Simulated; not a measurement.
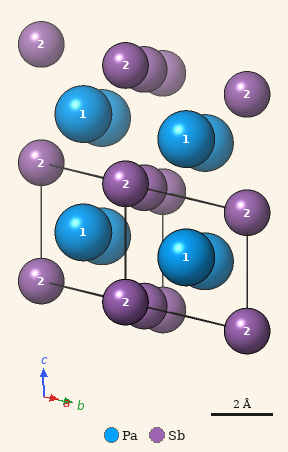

Crystalline PaSb (built on the CuPt type) (coarse preliminary run), before the relaxation. A spheres-only model of the conventional cell (2 times the calculation's cell), repeated 1 × 1 × 2 with one cell outlined, seen from a free direction. Lengths and directions refer to the drawn axes.

Case: volume 31.278 Å^3/atom.

Theory: DFT PBE+U, scalar-relativistic, plane waves, PAW.

The input:
```yaml
crystal:
  lattice:
    - [2.2660544644, 1.2615126531, 3.7845359146]
    - [-2.0702478247, 1.1952581389, 3.7598703477]
    - [0.0405252274, -2.5932170591, 3.7845359146]
  atoms:
    - { symbol: Pa, position: [0.5, 0.5, 0.5], spin: 1.06 }
    - { symbol: Sb, position: [0.0, 0.0, 0.0] }
basis:
  ecutwfc: 420
  ecutrho_ratio: 4
kpoints:
  mp_grid: { grid: [6, 6, 6] }
hamiltonian:
  xc: pbe
  hubbard:
    sites:
      - { species: Pa, l: f, u_eff: 3.0, starting_ns: start.occupation_matrices }
    ns_hold: { iters: 6 }
scf:
  occupations: { method: gaussian, width: 0.05 }
  lower_state_search: "off"
output:
  forces: true
  stress: true
  eigenvalues: true
  populations: true
magnetization:
  spin_polarized: true
relax:
  f_tol: 0.04
  max_steps: 40
  cell: { stress_tol: 0.4, fix: [volume] }
```

Command:
```bash
dft run input.yaml --threads 4 --pin off --max-ram 6144MiB --backend cpu --events-out ev --progress --plain --runs-dir out
```

> Predict the outcome.

Over 1 accepted move (2 points after the start) the energy falls by 0.5 meV per atom. All forces vanish by symmetry, so only the cell relaxes. The pressure goes from −0.53 to −0.48 GPa. At 1 point the geometry stayed and the basis and grid were re-selected for the new cell (energy shift of less than 0.05 meV per atom at most each time). The atoms keep their places relative to the cell (all moves are under 0.005 Å). The drawn cell changes at constant volume: a 7.445 → 7.468 Å (+0.3 %), b 4.451 → 4.460 Å (+0.2 %), c 4.455 → 4.460 Å (+0.1 %), β 122.1° → 122.6°. Some distances before and after: Pa1–Sb2 3.164 → 3.152 Å. The space group stays C2/m (No. 12). Cost: 50 s on 4 threads of Arm Neoverse N1 (shared host), peak memory 0.63 GiB.

The structure at the end:

```
Pa Sb
1.0
     2.25828    1.27144    3.75877
    -2.09073    1.20708    3.74998
     0.02804   -2.59145    3.75877
Pa Sb
1 1
Direct
  0.50000 0.50000 0.50000
  0.00000 0.00000 0.00000
```
